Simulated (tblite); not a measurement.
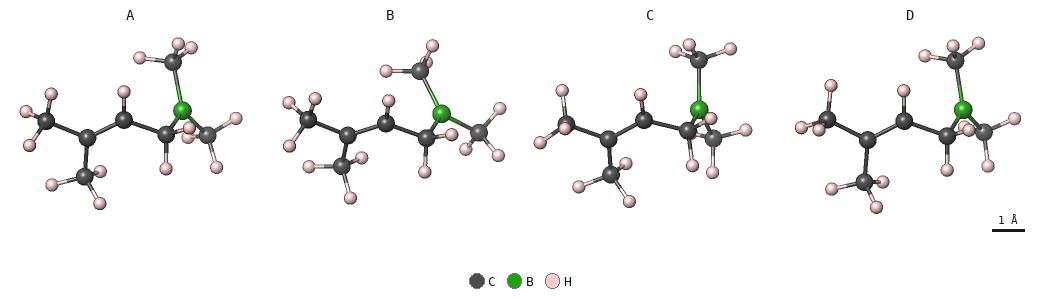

4 geometries from one relaxation of C7H15B, in shuffled order. Style: ball-and-stick. Shown at a tilt.

Method: tblite, GFN2-xTB geometry optimisation, gas phase. 

Question: Put them in the order of the run, from the start to the converged end.

Answer: C, D, A, B. They are steps 0, 74, 149, 226, at +30.6 kJ/mol, +8.77 kJ/mol, +2.42 kJ/mol relative to the last. The energy falls by 30.6 kJ/mol in 226 geometry steps. The largest move after the best rigid fit is that of an H atom, 1.82 Å. Largest moves by element: H 1.82 Å, C 0.89 Å, B 0.16 Å. Near-neighbour distances that change, for instance: C–C 1.359 → 1.328 Å, C–H 1.115 → 1.088 Å, B–C 1.602 → 1.578 Å, C–H 1.093 → 1.082 Å. Bond angles that change, for instance: B–C–C 111.6° → 116.2°, C–C–C 120.3° → 115.7°, B–C–H 109.9° → 114.0°. Groups turn about B–C by about 80°, C–C by about 60°, B–C by about 50°.

The GFN2-xTB geometry optimisation behind this (23 atoms in its input) took 3.6 s of wall time on one thread of Intel Xeon at 2.7 GHz, with a peak memory of 0.18 GiB. The host was shared, so the time is rough.
